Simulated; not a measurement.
# The perfect Ca wire of staggered 4-rings about a central row, part 2 of 3

What gap, if any, does the Ca wire of staggered 4-rings about a central row have, and how does it change with the functional and under strain?

DFT PBE, plane waves, PAW; relaxation of a wire's period (the session's first sound run).

So far. Step 2 (Relaxing the period): The cell's length comes to 6.831 Å with spin left out.

## Step 3: The wire at its relaxed period

This step: DFT PBE, plane waves, PAW; bands of a perfect wire.

At the relaxed period the bands are computed along the axis; those that cross an energy going forward count the channels that a perfect wire would open there.

Contents of input.yaml:

```yaml
crystal:
  lattice:
    - [13.334, 0.0, 0.0]
    - [0.0, 13.334, 0.0]
    - [0.0, 0.0, 6.831488101]
  atoms:
    - { symbol: Ca, position: [0.267045805, 0.4999875, 0.0] }
    - { symbol: Ca, position: [0.4999875, 0.732929195, 0.0] }
    - { symbol: Ca, position: [0.4999875, 0.267045805, 0.0] }
    - { symbol: Ca, position: [0.732929195, 0.4999875, 0.0] }
    - { symbol: Ca, position: [0.4999875, 0.4999875, 0.249253117] }
    - { symbol: Ca, position: [0.336183127, 0.663791873, 0.5] }
    - { symbol: Ca, position: [0.336183127, 0.336183127, 0.5] }
    - { symbol: Ca, position: [0.663791873, 0.663791873, 0.5] }
    - { symbol: Ca, position: [0.663791873, 0.336183127, 0.5] }
    - { symbol: Ca, position: [0.4999875, 0.4999875, 0.750746883] }
kpoints:
  mp_grid: { grid: [1, 1, 12] }
  band_path: { path: ["Γ", Z], npoints: 50 }
scf:
  occupations: { method: fermi_dirac, width: 0.05 }
hamiltonian:
  xc: pbe
output:
  dos: { e_range: [-5, 4] }
  write_potential: true
  write_density: true
  volumetric_format: npy
  elf: true
```

Run with:

```sh
dft run input.yaml --threads 4 --pin off --max-ram 16384MiB --backend cpu --events-out ev --progress --plain --runs-dir out
```

Numbers of over 12 decimals in the logs are rounded to 6 here.

Output:

```text
[...]
Crystal: 10 atoms, lattice volume = 1214.608 Å³
Basis set: ecut = 420 eV, 23723 PW (Γ)
Bands: 60, of which v1, the nominal top of the filled ones, is band 50 counted from 1 (49 counted from 0)
Symmetry: 16 space group operations
[...]
k-points: 7 of 12
[...]
SCF iter   1: F=—  HF=-18162.699369 eV  |F-HF|=—  |Δ(HF+E_count)|=         —  Δρ=1.37e-3  dr2=2.05e-1  ethr=1.77e-3  ⟨swp⟩=15.9  Hψ=2367  notcnv=0
[...]
SCF iter   8: F=-18162.695928 eV  HF=-18162.695928 eV  |F-HF|=3.53e-10  |Δ(HF+E_count)|=   1.03e-8  Δρ=7.36e-7  dr2=8.86e-9  ethr=1.00e-10  ⟨swp⟩=10.6  Hψ=1244  notcnv=0
SCF 1 converged in 8 iterations: F = -18162.695928 eV  dr2 = 8.86e-9
[...]
NSCF: frozen V_eff on 51 k-points
WARN: The output density's exchange-correlation potential varies sharply where the density is thin. Do not read a vacuum level from v_tot or v_xc, or from such a field of the output density. On a cell that repeats whose density bears no net charge and no dipole along the vacuum's axis use v_es (v_loc + v_h of the components); under efield.dipole_correction with no amplitude use v_es + v_field, which holds any externa [...]
SCF converged after 8 iterations
Free energy (F): -18162.695928 eV
[...]
Internal energy: -18162.632271 eV  (E = F + TS)
E sigma→0 (E₀):  -18162.664100 eV
Entropy (-TS):   -0.063657 eV (-6.366 meV/atom)
Fermi energy:    0.235326 eV
[...]
--- Band table (eV; the first three rows and the last of 7) ---
  k-point 0: bands = [... 46 lower, -0.4590, -0.2336, 0.0006, 0.0006, 0.6321, 0.6321, 0.6649, 0.6649, ... 6 higher]
  k-point 1: bands = [... 46 lower, -0.6924, -0.0575, -0.0575, -0.0254, 0.5860, 0.5860, 0.6557, 0.7445, ... 6 higher]
  k-point 2: bands = [... 46 lower, -0.6335, -0.2172, -0.2172, 0.2240, 0.5797, 0.5866, 0.5866, 0.6538, ... 6 higher]
  k-point 6: bands = [... 46 lower, -0.3919, -0.3077, 0.0411, 0.0484, 0.0512, 0.0799, 0.8981, 0.8981, ... 6 higher]
```

It took 27 s on 4 threads of Intel Xeon 6975P-C (Granite Rapids), shared host; peak memory 2.8 GiB.

The column dr2 measures how far the density is from self-consistency, as an energy; F and HF (Harris–Foulkes) agree once it is small.

Numbers from this step:

```yaml
band_gap: 0 eV
```

The electronic bands at the labelled points (eV, zero at the Fermi level):

| point | band 47 | band 48 | band 49 | band 50 | band 51 | band 52 | band 53 | band 54 |
| --- | --- | --- | --- | --- | --- | --- | --- | --- |
| Γ | -0.69 | -0.47 | -0.23 | -0.23 | 0.40 | 0.40 | 0.43 | 0.43 |
| Z | -0.63 | -0.54 | -0.19 | -0.19 | -0.18 | -0.16 | 0.66 | 0.66 |

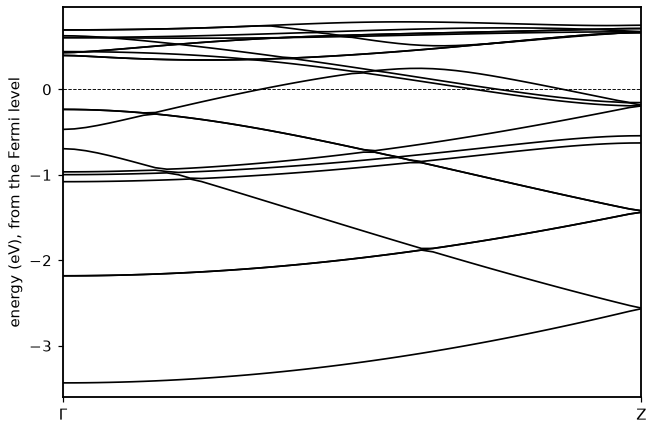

Electronic bands along the path.

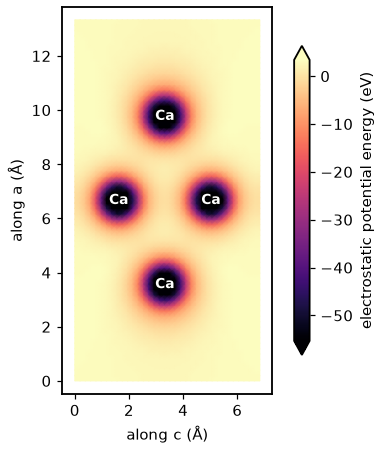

Electrostatic potential energy in the ca plane at fractional y = 0.500, with atoms of Ca within 0.2 Å of it. With pseudopotentials it is smooth inside the atoms' cores, unlike the true potential. The map starts off the cell's origin, so that atoms lie inside it.

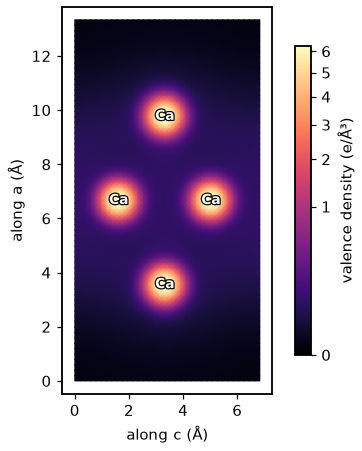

Valence density in the ca plane at fractional y = 0.500, with atoms of Ca within 0.2 Å of it. It is the smooth field of the valence electrons, not physical close to the nuclei. The map starts off the cell's origin, so that atoms lie inside it. The colour scale is stretched toward low values.

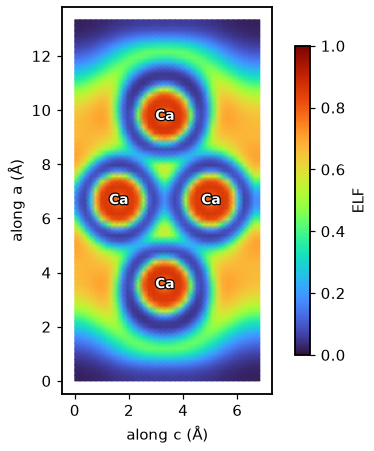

ELF in the ca plane at fractional y = 0.500, with atoms of Ca within 0.2 Å of it. It is the smooth field of the valence electrons, not physical close to the nuclei. The map starts off the cell's origin, so that atoms lie inside it.

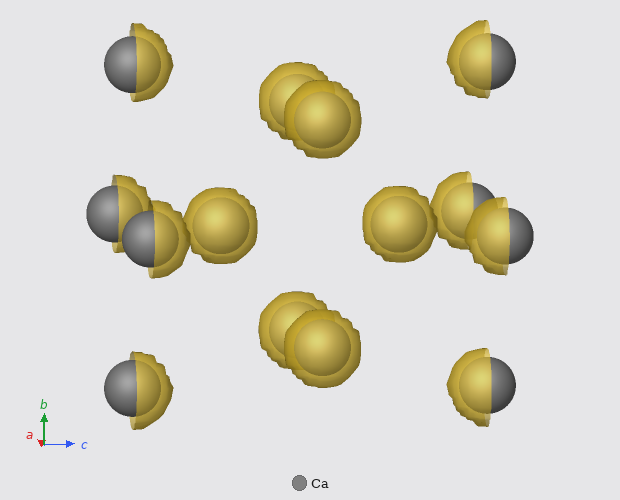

Surface of ELF = 0.79.

Between Γ and Z the bands cross the Fermi level 4 times, so a perfect wire would conduct at least 4 G₀, with spin left out.

## Step 4: Levels at the same atoms, k-mesh 1×1×9

This step: DFT LDA, plane waves, PAW; bands of a perfect wire at the PBE geometry.

The atoms stay at the PBE geometry and the functional changes. At fixed atoms LDA and the gradient-corrected functionals usually give like bands; this run checks that. Against the first PBE run of this kind, the mesh along the wire has 9 points against 12.

input.yaml, as its differences from that of step 3:

```diff
@@ -17,3 +17,3 @@
 kpoints:
-  mp_grid: { grid: [1, 1, 12] }
+  mp_grid: { grid: [1, 1, 9] }
   band_path: { path: ["Γ", Z], npoints: 50 }
@@ -22,8 +22,2 @@
 hamiltonian:
-  xc: pbe
-output:
-  dos: { e_range: [-5, 4] }
-  write_potential: true
-  write_density: true
-  volumetric_format: npy
-  elf: true
+  xc: lda
```

Output:

```text
[...]
Crystal: 10 atoms, lattice volume = 1214.608 Å³
Basis set: ecut = 420 eV, 23723 PW (Γ)
Bands: 60, of which v1, the nominal top of the filled ones, is band 50 counted from 1 (49 counted from 0)
Symmetry: 16 space group operations
[...]
k-points: 5 of 9
[...]
SCF iter   1: F=—  HF=-17719.409907 eV  |F-HF|=—  |Δ(HF+E_count)|=         —  Δρ=2.28e-3  dr2=1.14e-1  ethr=1.77e-3  ⟨swp⟩=15.2  Hψ=1692  notcnv=0
[...]
SCF iter   7: F=-17719.410457 eV  HF=-17719.410457 eV  |F-HF|=1.50e-8  |Δ(HF+E_count)|=   1.17e-7  Δρ=1.54e-6  dr2=4.28e-8  ethr=1.00e-10  ⟨swp⟩=13.2  Hψ=1082  notcnv=0
SCF 1 converged in 7 iterations: F = -17719.410457 eV  dr2 = 4.28e-8
[...]
SCF converged after 7 iterations
Free energy (F): -17719.410457 eV
[...]
Internal energy: -17719.342606 eV  (E = F + TS)
E sigma→0 (E₀):  -17719.376532 eV
Entropy (-TS):   -0.067850 eV (-6.785 meV/atom)
Fermi energy:    0.067274 eV
[...]
--- Band table (eV; the first three rows and the last of 5) ---
  k-point 0: bands = [... 46 lower, -0.6405, -0.3950, -0.1885, -0.1885, 0.4660, 0.4660, 0.4812, 0.5043, ... 6 higher]
  k-point 1: bands = [... 46 lower, -0.8574, -0.2824, -0.2824, -0.1200, 0.4119, 0.4119, 0.4426, 0.5474, ... 6 higher]
  k-point 2: bands = [... 46 lower, -0.7301, -0.5316, -0.5316, 0.1623, 0.3134, 0.3643, 0.4416, 0.4416, ... 6 higher]
  k-point 4: bands = [... 46 lower, -0.6222, -0.5416, -0.2656, -0.0575, -0.0210, 0.0288, 0.6503, 0.6790, ... 6 higher]
```

Run time: 26 s. Hardware: 4 threads; peak memory 2.6 GiB.

Numbers from this step:

```
energy at zero smearing : -17719.3765 eV
```

The electronic bands at the labelled points (eV, zero at the Fermi level):

| point | band 47 | band 48 | band 49 | band 50 | band 51 | band 52 | band 53 | band 54 |
| --- | --- | --- | --- | --- | --- | --- | --- | --- |
| Γ | -0.71 | -0.46 | -0.26 | -0.26 | 0.40 | 0.40 | 0.41 | 0.44 |
| Z | -0.66 | -0.58 | -0.19 | -0.19 | -0.16 | -0.12 | 0.63 | 0.63 |

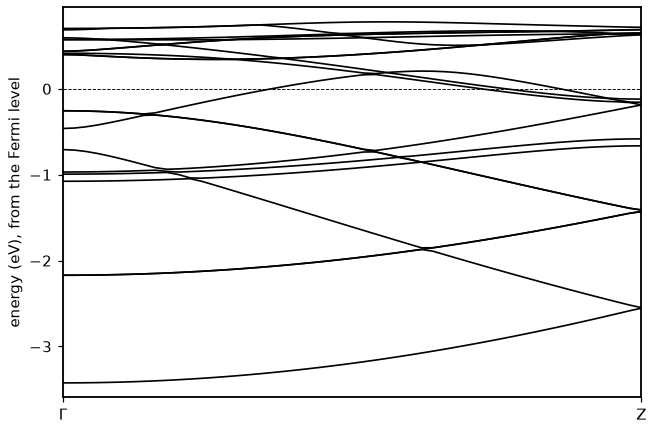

Electronic bands along the path.

Bands cross the Fermi level, as under PBE at the relaxed period.

## Step 5: Another level of theory, k-mesh 1×1×9

This step: DFT PBEsol, plane waves, PAW; bands of a perfect wire at the PBE geometry.

The atoms stay at the PBE geometry and the functional changes. At fixed atoms LDA and the gradient-corrected functionals usually give like bands; this run checks that. Against the first PBE run of this kind, the mesh along the wire has 9 points against 12.

input.yaml, as its differences from that of step 4:

```diff
@@ -22,2 +22,2 @@
 hamiltonian:
-  xc: lda
+  xc: pbesol
```

Output:

```text
[...]
Crystal: 10 atoms, lattice volume = 1214.608 Å³
Basis set: ecut = 420 eV, 23723 PW (Γ)
Bands: 60, of which v1, the nominal top of the filled ones, is band 50 counted from 1 (49 counted from 0)
Symmetry: 16 space group operations
[...]
k-points: 5 of 9
[...]
--- Band table (eV; the first three rows and the last of 5) ---
  k-point 0: bands = [... 46 lower, -0.5191, -0.2735, -0.0436, -0.0436, 0.5925, 0.5925, 0.6160, 0.6160, ... 6 higher]
  k-point 1: bands = [... 46 lower, -0.7396, -0.1450, -0.1450, 0.0134, 0.5353, 0.5353, 0.5880, 0.6999, ... 6 higher]
  k-point 2: bands = [... 46 lower, -0.6130, -0.4052, -0.4052, 0.3127, 0.4503, 0.5053, 0.5722, 0.5722, ... 6 higher]
  k-point 4: bands = [... 46 lower, -0.4696, -0.3861, -0.1482, 0.0349, 0.0762, 0.1518, 0.8070, 0.8175, ... 6 higher]
[key lines of the parts left out:]
SCF converged after 8 iterations
Free energy (F): -17930.964433 eV
Fermi energy:    0.187676 eV
```

Wall time 26 s (4 threads); peak memory 2.6 GiB.

Bands cross the Fermi level, as under PBE at the relaxed period.

## Step 6: Another level of theory, cutoff 500 eV, k-mesh 1×1×9

This step: DFT r2SCAN, plane waves, PAW; bands of a perfect wire at the PBE geometry.

The atoms stay at the PBE geometry and the functional changes. r2SCAN also reads the kinetic-energy density; it often gives larger moments and wider gaps than PBE, at a higher cost. Against the first PBE run of this kind, the cutoff is 500 eV against 420 and the mesh along the wire has 9 points against 12.

input.yaml, as its differences from that of step 5:

```diff
@@ -22,2 +22,2 @@
 hamiltonian:
-  xc: pbesol
+  xc: r2scan
```

Output:

```text
[...]
Crystal: 10 atoms, lattice volume = 1214.608 Å³
Basis set: ecut = 500 eV, 30941 PW (Γ), exchange–correlation on 400×400×200 points (64 copies of the dense FFT grid, shifted against one another)
Bands: 60, of which v1, the nominal top of the filled ones, is band 50 counted from 1 (49 counted from 0)
Symmetry: 16 space group operations
[...]
k-points: 5 of 9
[...]
--- Band table (eV; the first three rows and the last of 5) ---
  k-point 0: bands = [... 46 lower, -0.4747, -0.2447, 0.0448, 0.0448, 0.6773, 0.6773, 0.6919, 0.6919, ... 6 higher]
  k-point 1: bands = [... 46 lower, -0.7284, -0.0784, -0.0784, 0.0952, 0.6212, 0.6212, 0.7201, 0.8220, ... 6 higher]
  k-point 2: bands = [... 46 lower, -0.5953, -0.3759, -0.3759, 0.4536, 0.5594, 0.6299, 0.6754, 0.6754, ... 6 higher]
  k-point 4: bands = [... 46 lower, -0.3813, -0.2839, -0.0993, 0.0276, 0.0820, 0.2325, 0.9576, 0.9576, ... 6 higher]
[key lines of the parts left out:]
SCF converged after 9 iterations
Free energy (F): -18210.266457 eV
Fermi energy:    0.257941 eV
```

Elapsed: 56 s, on 4 threads; peak memory 4.6 GiB; 3.6 min of CPU time.

Bands cross the Fermi level, as under PBE at the relaxed period.

[end of part 2 of 3]

[Logs are printed without paths, hosts, clocks, repeated set-up lines and the standing remarks that a program may print on its own settings, such as how far it seeks lower states.]

[Hosts, paths, dates, database ids (printed as entryN), source tags and the programs' standing remarks are cut or masked in the printed files.]
